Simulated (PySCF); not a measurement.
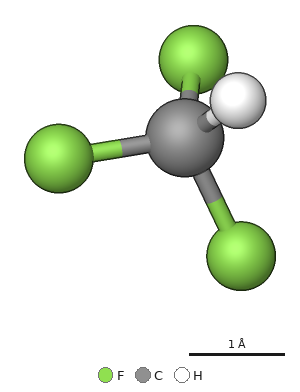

Starting structure of CHF$_{3}$. The picture is a ball-and-stick view, seen at a tilt.

The start comes from MMFF94s. Its atoms were then displaced at random by about 0.03 Å.

These are results of PySCF 2.14.0, density-fitted response routines, PBE0-D3(BJ)/def2-SVP geometry optimisation, gas phase, not measurements.

```xyz
5

F     1.1675   -0.6965   -0.3751
C    -0.0155   -0.0079    0.0650
F    -1.1352   -0.7078   -0.3611
F     0.0420    1.2297   -0.5200
H     0.0161    0.0721    1.1291
```

Q: What does the optimiser find from here?

A: The largest moves after the best rigid fit, 0.079 Å, are those of F1 and F3. Largest moves by element: F 0.079 Å, C 0.039 Å, H 0.013 Å. Near-neighbour distances that change, for instance: F1–C2 1.438 → 1.328 Å, C2–F3 1.388 → 1.328 Å, C2–F4 1.370 → 1.327 Å, C2–H5 1.068 → 1.103 Å. Among the angles between lasting bonds that change: F1–C2–F4 105.5° → 108.7°, F3–C2–F4 111.0° → 108.7°. Over 6 geometry steps the energy falls by 0.410 eV. Cost: 6.1 s on 1 thread of Arm Neoverse V1, with other jobs on the host.

Step by step:

```csv
step,"E − E(0), eV"
0,0.0000
1,0.0672
2,-0.3748
3,-0.4067
4,-0.4091
5,-0.4097
6,-0.4097
```

Final geometry:

```xyz
5

F     1.0909   -0.6796   -0.3656
C     0.0150   -0.0176    0.0427
F    -1.0662   -0.6714   -0.3653
F     0.0197    1.1864   -0.5162
H     0.0154    0.0717    1.1423
```

The end point in the same view:

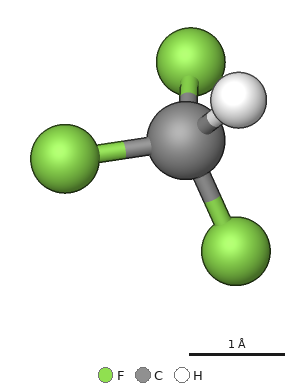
